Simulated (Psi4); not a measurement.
# Run report: CH4GaN, energy and gradient calculation

System: CH4GaN, SMILES C=[N][GaH2].
Method: PBE0/def2-TZVP, RKS (Psi4 1.11).

The geometry comes from this level: PBE0-D4/def2-TZVP.

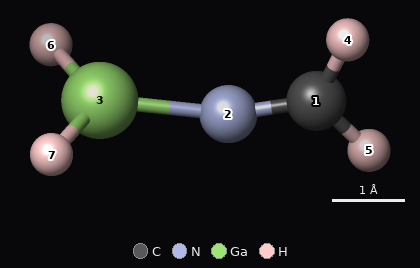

Fig. 1: The input geometry (ball-and-stick view, seen at a tilt; atoms are numbered from 1 in the order of the input). Sticks mark near contacts. Bond lengths as drawn: C–H 1.10 Å, C–N 1.24 Å, Ga–H 1.56 Å and Ga–N 1.80 Å.

## The input (ch4gan.inp)
```
memory 1.6 GB

molecule molecule1 {
  0 1
  C     -1.119700     0.099100    -0.980300
  N     -0.311300    -0.140700    -0.067900
  Ga     1.142300    -0.099700     0.998500
  H     -0.943900     0.853500    -1.763300
  H     -2.076800    -0.439300    -1.060100
  H      1.040600     0.837400     2.236500
  H      2.268800    -1.110200     0.636700
  symmetry c1
}

set basis def2-TZVP
set reference rks
set scf_type df
set guess sapgau

e_tot, wfn = gradient("pbe0", return_wfn=True)
```

Run on 1 thread of Intel Xeon (Granite Rapids), 64 GiB of memory available, shared host.

Launched with:
```bash
psi4 -i ch4gan.inp -o ch4gan.out -n 1
```

## Output
```
Psi4 1.11 release

gradient() will perform analytic gradient computation.

   => Loading Basis Set <=

    Name: DEF2-TZVP
    Role: ORBITAL
    Keyword: BASIS

         ---------------------------------------------------------
                                   SCF
                              RKS Reference
                        1 Threads,   1525 MiB Core
         ---------------------------------------------------------

  ==> Geometry <==

    Molecular point group: c1
    Full point group: C1

    Geometry (in Angstrom), charge = 0, multiplicity = 1:

       Center              X                  Y                   Z               Mass
    ------------   -----------------  -----------------  -----------------  -----------------
         C           -1.738425921169     0.174993388289    -1.547781768579    12.000000000000
         N           -0.930025921169    -0.064806611711    -0.635381768579    14.003074004430
         GA           0.523574078831    -0.023806611711     0.431018231421    68.925573500000
         H           -1.562625921169     0.929393388289    -2.330781768579     1.007825032230
         H           -2.695525921169    -0.363406611711    -1.627581768579     1.007825032230
         H            0.421874078831     0.913293388289     1.669018231421     1.007825032230
         H            1.650074078831    -1.034306611711     0.069218231421     1.007825032230

  Running in c1 symmetry.

  Rotational constants: A =      2.71851  B =      0.12254  C =      0.12103 [cm^-1]
  Rotational constants: A =  81498.88259  B =   3673.66448  C =   3628.26268 [MHz]
  Nuclear repulsion =  158.698020768976534

  Charge       = 0
  Multiplicity = 1
  Electrons    = 48
  Nalpha       = 24
  Nbeta        = 24

  ==> Algorithm <==

  SCF Algorithm Type is DF.
  DIIS enabled.
  MOM disabled.
  Fractional occupation disabled.
  Guess Type is SAPGAU.
  Energy threshold   = 1.00e-08
  Density threshold  = 1.00e-08
  Integral threshold = 1.00e-12

  ==> Primary Basis <==

  Basis Set: DEF2-TZVP
    Blend: DEF2-TZVP
    Number of shells: 54
    Number of basis functions: 134
    Number of Cartesian functions: 151
    Spherical Harmonics?: true
    Max angular momentum: 3

  ==> DFT Potential <==

   => LibXC <=

    Version 7.1.2

   => Composite Functional: PBE0 <=

    PBE0 Hyb-GGA Exchange-Correlation Functional

    Deriv               =              1
    GGA                 =           TRUE
    Meta                =          FALSE

    Exchange Hybrid     =           TRUE
    MP2 Hybrid          =          FALSE

   => Exchange Functionals <=

    0.7500   Perdew, Burke & Ernzerhof

   => Exact (HF) Exchange <=

    0.2500               HF

   => Correlation Functionals <=

    1.0000   Perdew, Burke & Ernzerhof

   => LibXC Density Thresholds  <==

    XC_HYB_GGA_XC_PBEH:  1.00E-15

   => Molecular Quadrature <=

    Radial Scheme          =       TREUTLER
    Pruning Scheme         =           NONE
    Nuclear Scheme         =       TREUTLER

    Blocking Scheme        =         OCTREE
    BS radius alpha        =              1
    Pruning alpha          =              1
    Radial Points          =             75
    Spherical Points       =            302
    Total Points           =         152512
    Total Blocks           =           1200
    Max Points             =            255
    Max Functions          =            132
    Weights Tolerance      =       1.00E-15

   => Loading Basis Set <=

    Name: (DEF2-TZVP AUX)
    Role: JKFIT
    Keyword: DF_BASIS_SCF

   => Loading Basis Set <=

    Name: SAP_HELFEM_LARGE
    Role: ORBITAL
    Keyword: SAPGAU_BASIS

  ==> Integral Setup <==

  DFHelper Memory: AOs need 0.070 GiB; user supplied 0.664 GiB.
  SCF_SUBTYPE=INCORE selected. In-core MEM_DF algorithm will be used.
  Using in-core AOs.

  ==> MemDFJK: Density-Fitted J/K Matrices <==

    J tasked:                   Yes
    K tasked:                   Yes
    wK tasked:                   No
    Memory [MiB]:               679
    Algorithm:                 Core
    Schwarz Cutoff:           1E-12
    Mask sparsity (%):       2.1831
    Fitting Condition:        1E-10

   => Auxiliary Basis Set <=

  Basis Set: (DEF2-TZVP AUX)
    Blend: DEF2-UNIVERSAL-JKFIT
    Number of shells: 134
    Number of basis functions: 490
    Number of Cartesian functions: 633
    Spherical Harmonics?: true
    Max angular momentum: 5

  Cached 100.0% of DFT collocation blocks in 0.454 [GiB].

  Minimum eigenvalue in the overlap matrix is 4.4543706583E-04.
  Reciprocal condition number of the overlap matrix is 6.8333452878E-05.
    Using symmetric orthogonalization.

  ==> Pre-Iterations <==

   -------------------------------------------------------
    Irrep   Nso     Nmo     Nalpha   Nbeta   Ndocc  Nsocc
   -------------------------------------------------------
     A        134     134      24      24      24       0
   -------------------------------------------------------
    Total     134     134      24      24      24       0
   -------------------------------------------------------

  ==> Iterations <==

                           Total Energy        Delta E     RMS |[F,P]|

   @DF-RKS iter   1: -2019.02982335041315   -2.01903e+03   1.00004e-02 DIIS/ADIIS
   @DF-RKS iter   2: -2016.48890407332556    2.54092e+00   1.59996e-02 DIIS/ADIIS
   @DF-RKS iter   3: -2019.65478935261081   -3.16589e+00   3.25746e-03 DIIS/ADIIS
   @DF-RKS iter   4: -2019.71551794892093   -6.07286e-02   2.19517e-03 DIIS/ADIIS
   @DF-RKS iter   5: -2019.74215454193723   -2.66366e-02   6.29158e-04 DIIS/ADIIS
   @DF-RKS iter   6: -2019.74573510659775   -3.58056e-03   8.19432e-05 DIIS
   @DF-RKS iter   7: -2019.74579158792267   -5.64813e-05   2.46635e-05 DIIS
   @DF-RKS iter   8: -2019.74579623991303   -4.65199e-06   8.91497e-06 DIIS
   @DF-RKS iter   9: -2019.74579662998599   -3.90073e-07   1.81231e-06 DIIS
   @DF-RKS iter  10: -2019.74579666591103   -3.59250e-08   1.71447e-07 DIIS
   @DF-RKS iter  11: -2019.74579666621366   -3.02634e-10   6.21213e-08 DIIS
   @DF-RKS iter  12: -2019.74579666624777   -3.41061e-11   2.04884e-08 DIIS
   @DF-RKS iter  13: -2019.74579666624913   -1.36424e-12   2.34519e-09 DIIS
  Energy and wave function converged.

  ==> Post-Iterations <==

   Electrons on quadrature grid:
      Ntotal   =   48.0000112570 ; deviation = 1.126e-05

    Orbital Energies [Eh]
    ---------------------

    Doubly Occupied:

       1A   -372.892200     2A    -46.039562     3A    -40.754380
       4A    -40.750360     5A    -40.750306     6A    -14.375736
       7A    -10.274047     8A     -5.552548     9A     -3.825452
      10A     -3.816339    11A     -3.815098    12A     -0.920955
      13A     -0.851725    14A     -0.848889    15A     -0.846320
      16A     -0.843906    17A     -0.843403    18A     -0.620840
      19A     -0.503632    20A     -0.473234    21A     -0.382732
      22A     -0.367329    23A     -0.309138    24A     -0.242688

    Virtual:

      25A     -0.034679    26A     -0.020790    27A      0.046165
      28A      0.055039    29A      0.080790    30A      0.121998
      31A      0.132792    32A      0.141559    33A      0.181397
      34A      0.188473    35A      0.211542    36A      0.214390
      37A      0.225995    38A      0.257804    39A      0.269891
      40A      0.280041    41A      0.327472    42A      0.336775
      43A      0.359163    44A      0.372215    45A      0.444904
      46A      0.476568    47A      0.493703    48A      0.499114
      49A      0.541244    50A      0.541884    51A      0.576958
      52A      0.609806    53A      0.651099    54A      0.790858
      55A      0.799053    56A      0.806354    57A      0.834585
      58A      0.870170    59A      0.874233    60A      0.889424
      61A      0.902916    62A      0.962219    63A      0.964837
      64A      1.041822    65A      1.046067    66A      1.071134
      67A      1.113596    68A      1.123768    69A      1.163953
      70A      1.273599    71A      1.274471    72A      1.358256
      73A      1.502056    74A      1.516179    75A      1.545543
      76A      1.574135    77A      1.650841    78A      1.720788
      79A      1.789644    80A      1.811855    81A      1.856773
      82A      1.863044    83A      1.948532    84A      1.955421
      85A      2.028297    86A      2.113095    87A      2.128511
      88A      2.182800    89A      2.201778    90A      2.300319
      91A      2.322452    92A      2.347906    93A      2.377094
      94A      2.404434    95A      2.433947    96A      2.475632
      97A      2.503956    98A      2.506368    99A      2.603164
     100A      2.640897   101A      2.741383   102A      2.833035
     103A      2.908746   104A      2.911757   105A      3.055414
     106A      3.056260   107A      3.071294   108A      3.171806
     109A      3.194613   110A      3.222250   111A      3.340290
     112A      3.436711   113A      3.581413   114A      3.585900
     115A      3.624882   116A      3.811719   117A      3.880514
     118A      3.999736   119A      4.024450   120A      4.135769
     121A      4.168843   122A      4.457056   123A      4.623687
     124A      4.676278   125A      4.826732   126A      5.037453
     127A      5.184819   128A      5.290015   129A      5.321419
     130A      5.408858   131A      5.558524   132A      5.866924
     133A     22.506670   134A     32.530564

    Final Occupation by Irrep:
              A
    DOCC [    24 ]
    NA   [    24 ]
    NB   [    24 ]

  @DF-RKS Final Energy: -2019.74579666624913

   => Energetics <=

    Nuclear Repulsion Energy =            158.6980207689765336
    One-Electron Energy =               -3128.1817914114071755
    Two-Electron Energy =                1016.5798581555511646
    DFT Exchange-Correlation Energy =     -66.8418841793697851
    Empirical Dispersion Energy =           0.0000000000000000
    VV10 Nonlocal Energy =                  0.0000000000000000
    Total Energy =                      -2019.7457966662491344

Computation Completed

Properties will be evaluated at   0.000000,   0.000000,   0.000000 [a0]

Properties computed using the SCF density matrix

 Multipole Moments:

 ------------------------------------------------------------------------------------
     Multipole            Electronic (a.u.)      Nuclear  (a.u.)        Total (a.u.)
 ------------------------------------------------------------------------------------

 L = 1.  Multiply by 2.5417464519 to convert [e a0] to [Debye]
 Dipole X            :          5.3335784           -5.4729194           -0.1393410
 Dipole Y            :         -0.3907336            0.5731211            0.1823875
 Dipole Z            :          4.5711491           -4.8999179           -0.3287688
 Magnitude           :                                                    0.4009614

 ------------------------------------------------------------------------------------

	total time  =          8 seconds =       0.13 minutes

         ------------------------------------------------------------
                                   SCF GRAD
         ------------------------------------------------------------

  ==> Geometry <==

    Molecular point group: c1
    Full point group: C1

    Geometry (in Angstrom), charge = 0, multiplicity = 1:

       Center              X                  Y                   Z               Mass
    ------------   -----------------  -----------------  -----------------  -----------------
         C           -1.738425921169     0.174993388289    -1.547781768579    12.000000000000
         N           -0.930025921169    -0.064806611711    -0.635381768579    14.003074004430
         GA           0.523574078831    -0.023806611711     0.431018231421    68.925573500000
         H           -1.562625921169     0.929393388289    -2.330781768579     1.007825032230
         H           -2.695525921169    -0.363406611711    -1.627581768579     1.007825032230
         H            0.421874078831     0.913293388289     1.669018231421     1.007825032230
         H            1.650074078831    -1.034306611711     0.069218231421     1.007825032230

  Nuclear repulsion =  158.698020768976534

  ==> Basis Set <==

  Basis Set: DEF2-TZVP
    Blend: DEF2-TZVP
    Number of shells: 54
    Number of basis functions: 134
    Number of Cartesian functions: 151
    Spherical Harmonics?: true
    Max angular momentum: 3

  ==> DFJKGrad: Density-Fitted SCF Gradients <==

    Gradient:                    1
    J tasked:                  Yes
    K tasked:                  Yes
    wK tasked:                  No
    Integrals threads:           1
    Memory [MiB]:             1144
    Schwarz Cutoff:          1E-12
    Fitting Condition:       1E-10

   => Auxiliary Basis Set <=

  Basis Set: (DEF2-TZVP AUX)
    Blend: DEF2-UNIVERSAL-JKFIT
    Number of shells: 134
    Number of basis functions: 490
    Number of Cartesian functions: 633
    Spherical Harmonics?: true
    Max angular momentum: 5

  ==> DFT Potential <==

   => LibXC <=

    Version 7.1.2

   => Composite Functional: PBE0 <=

    PBE0 Hyb-GGA Exchange-Correlation Functional

    Deriv               =              1
    GGA                 =           TRUE
    Meta                =          FALSE

    Exchange Hybrid     =           TRUE
    MP2 Hybrid          =          FALSE

   => Exchange Functionals <=

    0.7500   Perdew, Burke & Ernzerhof

   => Exact (HF) Exchange <=

    0.2500               HF

   => Correlation Functionals <=

    1.0000   Perdew, Burke & Ernzerhof

   => LibXC Density Thresholds  <==

    XC_HYB_GGA_XC_PBEH:  1.00E-15

   => Molecular Quadrature <=

    Radial Scheme          =       TREUTLER
    Pruning Scheme         =           NONE
    Nuclear Scheme         =       TREUTLER

    Blocking Scheme        =         OCTREE
    BS radius alpha        =              1
    Pruning alpha          =              1
    Radial Points          =             75
    Spherical Points       =            302
    Total Points           =         152512
    Total Blocks           =           1200
    Max Points             =            255
    Max Functions          =            132
    Weights Tolerance      =       1.00E-15

  -Total Gradient:
     Atom            X                  Y                   Z
    ------   -----------------  -----------------  -----------------
       1        0.000033248296     0.000009632724     0.000030046920
       2        0.000208360020    -0.000021931132     0.000168187571
       3       -0.000207430038    -0.000008315510    -0.000156901901
       4        0.000039575488    -0.000000743896     0.000030727102
       5        0.000045505911    -0.000007629824     0.000036786820
       6       -0.000013937708    -0.000034879892    -0.000077452989
       7       -0.000083189478     0.000056747216    -0.000005581808

	total time  =          1 seconds =       0.02 minutes

    Psi4 run time: 0:00:08.93
```

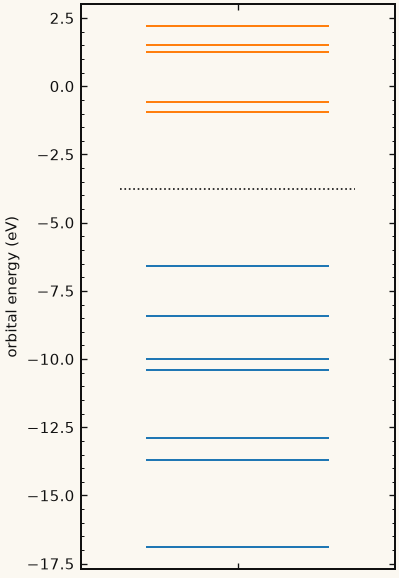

Fig. 2: Orbital energies near the frontier; the dotted line parts filled from empty levels, and levels within 0.02 eV of each other stand side by side. Highest filled −6.60 eV, lowest empty −0.94 eV, 5.66 eV apart.

## Summary

| quantity | value |
| --- | --- |
| outcome | converged |
| total energy | −2019.745797 hartree |
| basis functions | 134 |
| largest force | 0.014 eV/Å |
| HOMO | −6.60 eV |
| LUMO | −0.94 eV |
| dipole moment | 1.02 D |
| wall time | 10 s |
| peak memory | 0.84 GiB |
